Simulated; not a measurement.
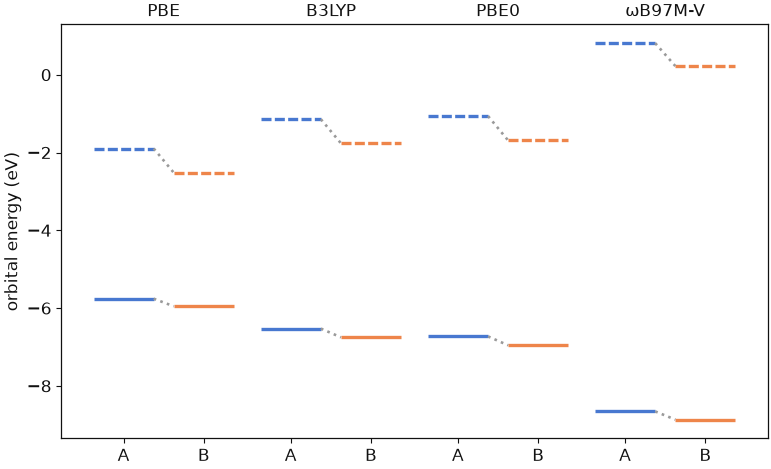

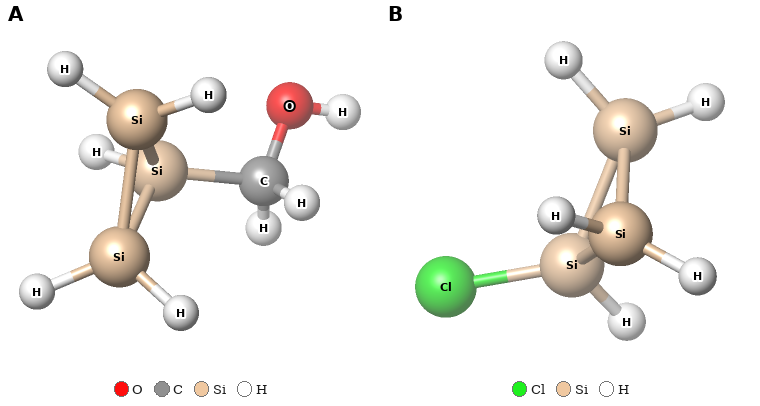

One change: A, CH₈OSi₃ (SMILES OC[SiH]1[SiH2][SiH2]1), becomes B, Si₃H₅Cl (SMILES Cl[SiH]1[SiH2][SiH2]1). CH₃O (bound through C) on Si is replaced by Cl. HOMO (solid) and LUMO (dashed) computed in def2-TZVPP at PBE0-D4/def2-TZVP geometries, both minima by their frequencies, gas phase. Empty levels above zero depend strongly on the basis.

What does the change do to HOMO and LUMO?

PBE: the HOMO falls by 0.20 eV, the LUMO falls by 0.62 eV, and the separation goes from 3.86 to 3.43 eV. B3LYP: the HOMO falls by 0.23 eV, the LUMO falls by 0.62 eV, and the separation goes from 5.38 to 4.99 eV. PBE0: the HOMO falls by 0.23 eV, the LUMO falls by 0.63 eV, and the separation goes from 5.67 to 5.27 eV. ωB97M-V: the HOMO falls by 0.21 eV, the LUMO falls by 0.59 eV, and the separation goes from 9.47 to 9.09 eV.

Do the functionals agree on the effect?

They agree on the direction for both levels; the HOMO shift lies between −0.23 and −0.20 eV and the LUMO shift between −0.63 and −0.59 eV, while the separations themselves differ by up to 5.7 eV between functionals.

Caveats: one conformer of each flexible molecule.
